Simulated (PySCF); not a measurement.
# C2H5B2F2N: core binding energies at several levels of theory, part 2 of 4

PySCF 2.14.0. Atoms count from 0.

### 5 Core holes by ΔSCF: PBE0, X2C

What the job is given:

```
{"job": {"kind": "xps", "xc": "PBE0"}, "charge": 0, "multiplicity": 1}
B      2.558403     0.650626     0.154240
N      1.135776     0.085774     0.185745
C      0.072045    -0.352906     0.205502
C     -1.260724    -0.908616     0.204418
B     -2.425962     0.149816     0.042205
F     -3.631164    -0.275415    -0.254620
F     -2.234557     1.431039     0.219888
H      3.110626     0.214129     1.155327
H      2.441838     1.867873     0.162929
H      3.054474     0.226203    -0.881408
H     -1.346748    -1.668082    -0.590831
H     -1.432573    -1.448355     1.154167
```

With the program's defaults for keys left out, this is: delta-SCF UKS PBE0, pcX-2 on the ionised atom, pcseg-1 elsewhere, spin-free X2C.

Standard output:

```text
ground state, core basis on atom 0 (B), 154 functions
  cycle   1  E = -383.09593561  |g| = 6.70e-01
  cycle   2  E = -382.88143105  |g| = 1.22e+00
  cycle   3  E = -383.19638255  |g| = 2.22e-01
  cycle   4  E = -383.20549303  |g| = 7.68e-02
  cycle   5  E = -383.20663852  |g| = 1.55e-02
  cycle   6  E = -383.20670103  |g| = 2.06e-03
  cycle   7  E = -383.20670113  |g| = 7.09e-04
  cycle   8  E = -383.20670101  |g| = 1.42e-04
  E(ground) = -383.20658209 Eh
hole in B 1s of atom 0
  cycle   1  E = -375.67700464  |g| = 1.18e+00
  cycle   2  E = -375.53785274  |g| = 1.10e+00
  cycle   3  E = -376.02752721  |g| = 3.87e-01
  cycle   4  E = -376.06094095  |g| = 2.85e-01
  cycle   5  E = -376.09482642  |g| = 2.73e-02
  cycle   6  E = -376.09515922  |g| = 7.97e-03
  cycle   7  E = -376.09519965  |g| = 1.69e-03
  cycle   8  E = -376.09520353  |g| = 9.75e-04
  cycle   9  E = -376.09520419  |g| = 4.35e-04
  E(ion) = -376.09511805 Eh   <S^2> = 0.7622   hole on atom = 1.000   binding energy = 193.513 eV
ground state, core basis on atom 1 (N), 154 functions
  cycle   1  E = -383.22747427  |g| = 7.51e-02
  cycle   2  E = -383.22718222  |g| = 4.50e-02
  cycle   3  E = -383.22694821  |g| = 5.64e-02
  cycle   4  E = -383.22759413  |g| = 5.73e-03
  cycle   5  E = -383.22760307  |g| = 4.46e-04
  E(ground) = -383.22744657 Eh
hole in N 1s of atom 1
  cycle   1  E = -367.58092383  |g| = 1.87e+00
  cycle   2  E = -366.79288561  |g| = 2.13e+00
  cycle   3  E = -368.20110935  |g| = 4.44e-01
  cycle   4  E = -368.26934762  |g| = 1.71e-01
  cycle   5  E = -368.28063554  |g| = 6.22e-02
  cycle   6  E = -368.28239528  |g| = 2.69e-02
  cycle   7  E = -368.28280763  |g| = 7.19e-03
  cycle   8  E = -368.28286194  |g| = 4.48e-03
  cycle   9  E = -368.28289832  |g| = 2.47e-03
  cycle  10  E = -368.28292393  |g| = 1.20e-03
  cycle  11  E = -368.28292815  |g| = 5.71e-04
  cycle  12  E = -368.28292898  |g| = 2.73e-04
  E(ion) = -368.28279219 Eh   <S^2> = 0.7825   hole on atom = 1.000   binding energy = 406.665 eV
ground state, core basis on atom 2 (C), 154 functions
  cycle   1  E = -383.21873111  |g| = 7.33e-02
  cycle   2  E = -383.21697914  |g| = 1.01e-01
  cycle   3  E = -383.21887729  |g| = 3.50e-02
  cycle   4  E = -383.21913948  |g| = 2.28e-03
  cycle   5  E = -383.21914118  |g| = 3.76e-04
  E(ground) = -383.21925600 Eh
hole in C 1s of atom 2
  cycle   1  E = -371.88963678  |g| = 1.52e+00
  cycle   2  E = -368.77394667  |g| = 2.58e+00
  cycle   3  E = -372.17828452  |g| = 6.53e-01
  cycle   4  E = -372.39152894  |g| = 3.72e-01
  cycle   5  E = -372.42499553  |g| = 2.60e-01
  cycle   6  E = -372.45375540  |g| = 2.47e-02
  cycle   7  E = -372.45407727  |g| = 1.47e-02
  cycle   8  E = -372.45423752  |g| = 6.03e-03
  cycle   9  E = -372.45430307  |g| = 3.82e-03
  cycle  10  E = -372.45436566  |g| = 2.17e-03
  cycle  11  E = -372.45437451  |g| = 7.39e-04
  cycle  12  E = -372.45437514  |g| = 2.70e-04
  E(ion) = -372.45453679 Eh   <S^2> = 0.8211   hole on atom = 1.000   binding energy = 292.923 eV
ground state, core basis on atom 3 (C), 154 functions
  cycle   1  E = -383.21392133  |g| = 5.89e-02
  cycle   2  E = -383.21390281  |g| = 1.80e-02
  cycle   3  E = -383.21387227  |g| = 2.15e-02
  cycle   4  E = -383.21396599  |g| = 7.32e-03
  cycle   5  E = -383.21397831  |g| = 3.87e-04
  E(ground) = -383.21389714 Eh
hole in C 1s of atom 3
  cycle   1  E = -371.90141843  |g| = 1.52e+00
  cycle   2  E = -369.37596274  |g| = 2.53e+00
  cycle   3  E = -372.08090231  |g| = 7.93e-01
  cycle   4  E = -372.31029146  |g| = 5.82e-01
  cycle   5  E = -372.43246033  |g| = 1.69e-01
  cycle   6  E = -372.45033691  |g| = 5.83e-02
  cycle   7  E = -372.45187832  |g| = 8.92e-03
  cycle   8  E = -372.45192204  |g| = 3.00e-03
  cycle   9  E = -372.45192836  |g| = 1.53e-03
  cycle  10  E = -372.45193070  |g| = 9.34e-04
  cycle  11  E = -372.45193269  |g| = 3.40e-04
  E(ion) = -372.45189990 Eh   <S^2> = 0.7615   hole on atom = 1.000   binding energy = 292.849 eV
ground state, core basis on atom 4 (B), 154 functions
  cycle   1  E = -383.21784438  |g| = 5.16e-02
  cycle   2  E = -383.21783676  |g| = 3.01e-02
  cycle   3  E = -383.21793476  |g| = 1.97e-02
  cycle   4  E = -383.21799232  |g| = 9.10e-03
  cycle   5  E = -383.21800998  |g| = 1.59e-03
  cycle   6  E = -383.21801004  |g| = 1.81e-04
  E(ground) = -383.21769312 Eh
hole in B 1s of atom 4
  cycle   1  E = -375.46511270  |g| = 1.17e+00
  cycle   2  E = -372.86864460  |g| = 2.22e+00
  cycle   3  E = -375.62959787  |g| = 5.66e-01
  cycle   4  E = -375.60180703  |g| = 6.64e-01
  cycle   5  E = -375.83842942  |g| = 1.48e-01
  cycle   6  E = -375.83998756  |g| = 1.31e-01
  cycle   7  E = -375.85307147  |g| = 4.51e-02
  cycle   8  E = -375.85435861  |g| = 1.16e-02
  cycle   9  E = -375.85443831  |g| = 4.28e-03
  cycle  10  E = -375.85445443  |g| = 2.22e-03
  cycle  11  E = -375.85446056  |g| = 9.00e-04
  cycle  12  E = -375.85446419  |g| = 1.20e-03
  cycle  13  E = -375.85446781  |g| = 4.49e-04
  E(ion) = -375.85418930 Eh   <S^2> = 1.1535   hole on atom = 1.000   binding energy = 200.371 eV
ground state, core basis on atom 5 (F), 154 functions
  cycle   1  E = -383.26472077  |g| = 1.12e-01
  cycle   2  E = -383.26452399  |g| = 5.18e-02
  cycle   3  E = -383.26454265  |g| = 5.03e-02
  cycle   4  E = -383.26490759  |g| = 6.08e-03
  cycle   5  E = -383.26491613  |g| = 1.82e-03
  cycle   6  E = -383.26491565  |g| = 1.27e-04
  E(ground) = -383.26477716 Eh
hole in F 1s of atom 5
  cycle   1  E = -356.87603058  |g| = 2.59e+00
  cycle   2  E = -354.14278571  |g| = 2.72e+00
  cycle   3  E = -356.91650159  |g| = 1.11e+00
  cycle   4  E = -357.57567814  |g| = 6.63e-01
  cycle   5  E = -357.71491101  |g| = 3.38e-01
  cycle   6  E = -357.76237523  |g| = 6.89e-02
  cycle   7  E = -357.76427504  |g| = 2.45e-02
  cycle   8  E = -357.76452464  |g| = 6.54e-03
  cycle   9  E = -357.76454118  |g| = 2.29e-03
  cycle  10  E = -357.76454264  |g| = 5.33e-04
  cycle  11  E = -357.76454221  |g| = 2.16e-04
  E(ion) = -357.76440474 Eh   <S^2> = 0.7549   hole on atom = 1.000   binding energy = 693.900 eV
```

It took 48 s on 1 thread of Arm Neoverse V1, shared host; peak memory 0.56 GiB.

The holes in one table. −ε is the ground-state orbital energy:

```tsv
hole	stands for	environment	ΔSCF (eV)	−ε (eV)	⟨S²⟩
B1s on B0	B0	boron bonded to N, 3 H	193.51	182.8	0.762
N1s on N1	N1	donor nitrogen of a Lewis adduct	406.66	393.9	0.782
C1s on C2	C2	nitrilium-type carbon	292.92	281.3	0.821
C1s on C3	C3	sp3 CH2 bonded to B, α to a nitrile	292.85	280.9	0.761
B1s on B4	B4	boron bonded to C, 2 F	200.37 (doubtful)	188.9	1.154
F1s on F5	F5, F6	fluorine bonded to B	693.90	676.3	0.755
```

Each hole run stands for the others of its class of like atoms.

Doubtful: the ion did not converge, its hole moved, or its ⟨S²⟩ is well above 0.75.

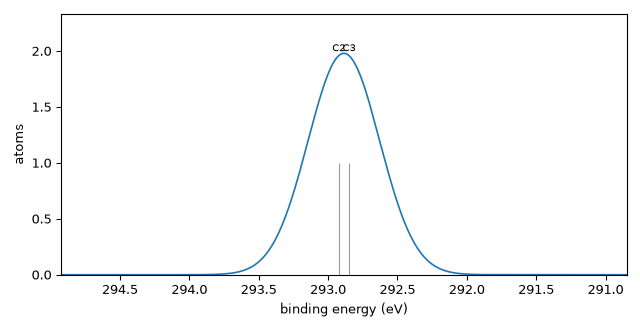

The C1s photoelectron lines, weighted by the number of atoms. Lines are broadened to a width of 0.60 eV (Gaussian).

### 6 Core holes by ΔSCF: PBE, X2C

Same as in step 5 but for these lines:

```diff
@@ -1,2 +1,2 @@
-{"job": {"kind": "xps", "xc": "PBE0"}, "charge": 0, "multiplicity": 1}
+{"job": {"kind": "xps", "xc": "PBE"}, "charge": 0, "multiplicity": 1}
 B      2.558403     0.650626     0.154240
```

Level: delta-SCF UKS PBE, pcX-2 on the ionised atom, pcseg-1 elsewhere, spin-free X2C.

Standard output:

```text
ground state, core basis on atom 0 (B), 154 functions
  cycle   1  E = -383.06964210  |g| = 7.06e-01
  cycle   2  E = -382.46689009  |g| = 1.71e+00
  cycle   3  E = -383.16030296  |g| = 3.84e-01
  cycle   4  E = -383.19182381  |g| = 1.56e-01
  cycle   5  E = -383.19604255  |g| = 5.84e-02
  cycle   6  E = -383.19699463  |g| = 8.85e-03
  cycle   7  E = -383.19701070  |g| = 3.06e-03
  cycle   8  E = -383.19701254  |g| = 9.84e-04
  cycle   9  E = -383.19701388  |g| = 3.63e-04
  E(ground) = -383.19681241 Eh
hole in B 1s of atom 0
  cycle   1  E = -375.67336662  |g| = 1.18e+00
  cycle   2  E = -375.06942406  |g| = 1.49e+00
  cycle   3  E = -375.93331654  |g| = 5.97e-01
  cycle   4  E = -375.98565947  |g| = 5.02e-01
  cycle   5  E = -376.09401019  |g| = 6.10e-02
  cycle   6  E = -376.09538688  |g| = 2.59e-02
  cycle   7  E = -376.09576647  |g| = 5.13e-03
  cycle   8  E = -376.09577588  |g| = 2.56e-03
  cycle   9  E = -376.09577888  |g| = 8.21e-04
  cycle  10  E = -376.09577844  |g| = 2.10e-04
  E(ion) = -376.09561871 Eh   <S^2> = 0.7606   hole on atom = 1.000   binding energy = 193.233 eV
ground state, core basis on atom 1 (N), 154 functions
  cycle   1  E = -383.21657539  |g| = 9.50e-02
  cycle   2  E = -383.21481614  |g| = 9.69e-02
  cycle   3  E = -383.21421730  |g| = 1.10e-01
  cycle   4  E = -383.21675051  |g| = 1.51e-02
  cycle   5  E = -383.21682148  |g| = 1.86e-03
  cycle   6  E = -383.21682387  |g| = 4.32e-04
  E(ground) = -383.21655725 Eh
hole in N 1s of atom 1
  cycle   1  E = -367.59224370  |g| = 1.88e+00
  cycle   2  E = -365.43232306  |g| = 2.73e+00
  cycle   3  E = -367.95518543  |g| = 7.40e-01
  cycle   4  E = -366.47562398  |g| = 1.67e+00
  cycle   5  E = -368.24151032  |g| = 3.07e-01
  cycle   6  E = -368.19956522  |g| = 3.86e-01
  cycle   7  E = -368.28603924  |g| = 1.19e-01
  cycle   8  E = -368.29603533  |g| = 4.56e-02
  cycle   9  E = -368.29704618  |g| = 7.58e-03
  cycle  10  E = -368.29707759  |g| = 1.48e-03
  cycle  11  E = -368.29707949  |g| = 8.94e-04
  cycle  12  E = -368.29708075  |g| = 5.16e-04
  cycle  13  E = -368.29708076  |g| = 3.14e-04
  E(ion) = -368.29685599 Eh   <S^2> = 0.7672   hole on atom = 1.000   binding energy = 405.986 eV
ground state, core basis on atom 2 (C), 154 functions
  cycle   1  E = -383.20763697  |g| = 8.95e-02
  cycle   2  E = -383.20192118  |g| = 1.70e-01
  cycle   3  E = -383.20736002  |g| = 6.13e-02
  cycle   4  E = -383.20819298  |g| = 6.66e-03
  cycle   5  E = -383.20820491  |g| = 1.26e-03
  cycle   6  E = -383.20820649  |g| = 4.27e-04
  E(ground) = -383.20831326 Eh
hole in C 1s of atom 2
  cycle   1  E = -371.90428853  |g| = 1.53e+00
  cycle   2  E = -367.53895550  |g| = 2.91e+00
  cycle   3  E = -372.03132367  |g| = 8.39e-01
  cycle   4  E = -372.27069692  |g| = 6.87e-01
  cycle   5  E = -372.36279876  |g| = 4.57e-01
  cycle   6  E = -372.47162420  |g| = 5.52e-02
  cycle   7  E = -372.47288222  |g| = 4.25e-02
  cycle   8  E = -372.47376977  |g| = 1.35e-02
  cycle   9  E = -372.47390074  |g| = 2.68e-03
  cycle  10  E = -372.47390485  |g| = 8.89e-04
  cycle  11  E = -372.47390581  |g| = 9.76e-04
  cycle  12  E = -372.47390725  |g| = 2.64e-04
  E(ion) = -372.47408753 Eh   <S^2> = 0.7885   hole on atom = 1.000   binding energy = 292.093 eV
ground state, core basis on atom 3 (C), 154 functions
  cycle   1  E = -383.20366772  |g| = 7.29e-02
  cycle   2  E = -383.20357019  |g| = 2.63e-02
  cycle   3  E = -383.20332078  |g| = 4.22e-02
  cycle   4  E = -383.20365908  |g| = 1.74e-02
  cycle   5  E = -383.20372838  |g| = 1.44e-03
  cycle   6  E = -383.20372852  |g| = 2.65e-04
  E(ground) = -383.20358994 Eh
hole in C 1s of atom 3
  cycle   1  E = -371.90972612  |g| = 1.53e+00
  cycle   2  E = -364.76984378  |g| = 3.51e+00
  cycle   3  E = -371.70263679  |g| = 1.10e+00
  cycle   4  E = -372.06047397  |g| = 9.60e-01
  cycle   5  E = -372.15362878  |g| = 6.67e-01
  cycle   6  E = -372.45452890  |g| = 1.29e-01
  cycle   7  E = -372.46084831  |g| = 7.85e-02
  cycle   8  E = -372.46426559  |g| = 2.53e-02
  cycle   9  E = -372.46445666  |g| = 8.04e-03
  cycle  10  E = -372.46448887  |g| = 2.47e-03
  cycle  11  E = -372.46449062  |g| = 9.46e-04
  cycle  12  E = -372.46449169  |g| = 1.65e-04
  E(ion) = -372.46442974 Eh   <S^2> = 0.7595   hole on atom = 1.000   binding energy = 292.227 eV
ground state, core basis on atom 4 (B), 154 functions
  cycle   1  E = -383.20715940  |g| = 6.23e-02
  cycle   2  E = -383.20697018  |g| = 4.43e-02
  cycle   3  E = -383.20712694  |g| = 3.43e-02
  cycle   4  E = -383.20727116  |g| = 1.84e-02
  cycle   5  E = -383.20734432  |g| = 4.46e-03
  cycle   6  E = -383.20734741  |g| = 5.45e-04
  cycle   7  E = -383.20734761  |g| = 1.43e-04
  E(ground) = -383.20691971 Eh
hole in B 1s of atom 4
  cycle   1  E = -375.47561972  |g| = 1.18e+00
  cycle   2  E = -366.05775810  |g| = 3.45e+00
  cycle   3  E = -375.39637498  |g| = 9.29e-01
  cycle   4  E = -375.62299518  |g| = 7.85e-01
  cycle   5  E = -374.91793977  |g| = 8.06e-01
  cycle   6  E = -375.80319496  |g| = 2.72e-01
  cycle   7  E = -375.85252693  |g| = 1.51e-01
  cycle   8  E = -375.82676160  |g| = 2.35e-01
  cycle   9  E = -375.88076840  |g| = 3.89e-02
  cycle  10  E = -375.78164587  |g| = 2.76e-01
  cycle  11  E = -375.82122496  |g| = 2.29e-01
  cycle  12  E = -375.83814655  |g| = 1.99e-01
  cycle  13  E = -375.82257642  |g| = 2.26e-01
  cycle  14  E = -375.84202524  |g| = 1.91e-01
  cycle  15  E = -375.84671832  |g| = 1.81e-01
  cycle  16  E = -375.83404041  |g| = 2.06e-01
  cycle  17  E = -375.85522670  |g| = 1.60e-01
  cycle  18  E = -375.87142336  |g| = 1.02e-01
  cycle  19  E = -375.87089476  |g| = 1.06e-01
  cycle  20  E = -375.87401145  |g| = 8.89e-02
  cycle  21  E = -375.88203966  |g| = 1.73e-02
  cycle  22  E = -375.88213061  |g| = 1.48e-02
  cycle  23  E = -375.88234409  |g| = 4.02e-03
  cycle  24  E = -375.88235048  |g| = 1.45e-03
  cycle  25  E = -375.88235184  |g| = 4.91e-04
  E(ion) = -375.88197049 Eh   <S^2> = 1.1340   hole on atom = 1.000   binding energy = 199.322 eV
ground state, core basis on atom 5 (F), 154 functions
  cycle   1  E = -383.25356671  |g| = 1.42e-01
  cycle   2  E = -383.25255771  |g| = 9.28e-02
  cycle   3  E = -383.25216186  |g| = 1.04e-01
  cycle   4  E = -383.25375487  |g| = 2.53e-02
  cycle   5  E = -383.25388960  |g| = 4.61e-03
  cycle   6  E = -383.25389289  |g| = 4.46e-04
  E(ground) = -383.25365217 Eh
hole in F 1s of atom 5
  cycle   1  E = -356.87350959  |g| = 2.61e+00
  cycle   2  E = -351.79792947  |g| = 3.04e+00
  cycle   3  E = -342.91680756  |g| = 3.83e+00
  cycle   4  E = -357.24760783  |g| = 1.01e+00
  cycle   5  E = -357.53797708  |g| = 8.27e-01
  cycle   6  E = -357.72812941  |g| = 3.02e-01
  cycle   7  E = -357.74870625  |g| = 2.17e-01
  cycle   8  E = -357.76721941  |g| = 5.02e-02
  cycle   9  E = -357.76893138  |g| = 1.06e-02
  cycle  10  E = -357.76895890  |g| = 6.24e-03
  cycle  11  E = -357.76899468  |g| = 1.71e-03
  cycle  12  E = -357.76899645  |g| = 4.06e-04
  E(ion) = -357.76876936 Eh   <S^2> = 0.7549   hole on atom = 1.000   binding energy = 693.479 eV
```

Run time: 27 s. Hardware: 1 thread of Arm Neoverse V1, shared host; peak memory 0.56 GiB.

Binding energies by hole, beside the orbital energy of the ground state; the difference holds orbital relaxation and, for a density functional, its self-interaction error:

```tsv
hole	stands for	environment	ΔSCF (eV)	−ε (eV)	⟨S²⟩
B1s on B0	B0	boron bonded to N, 3 H	193.23	175.4	0.761
N1s on N1	N1	donor nitrogen of a Lewis adduct	405.99	382.7	0.767
C1s on C2	C2	nitrilium-type carbon	292.09	271.7	0.789
C1s on C3	C3	sp3 CH2 bonded to B, α to a nitrile	292.23	271.4	0.760
B1s on B4	B4	boron bonded to C, 2 F	199.32 (doubtful)	181.0	1.134
F1s on F5	F5, F6	fluorine bonded to B	693.48	662.2	0.755
```

Each hole run stands for the others of its class of like atoms.

Doubtful: the ion did not converge, its hole moved, or its ⟨S²⟩ is well above 0.75.

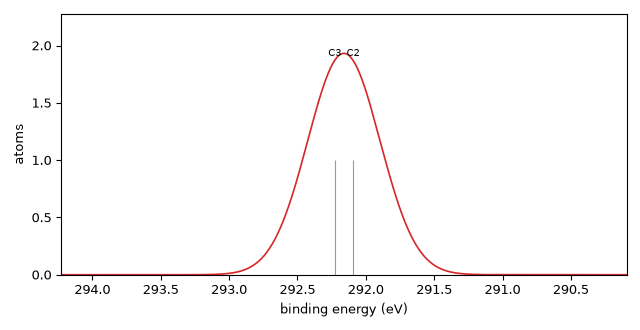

The C1s photoelectron lines, weighted by the number of atoms. Lines are broadened to a width of 0.60 eV (Gaussian).

(Part 2 of 4 ends here.)
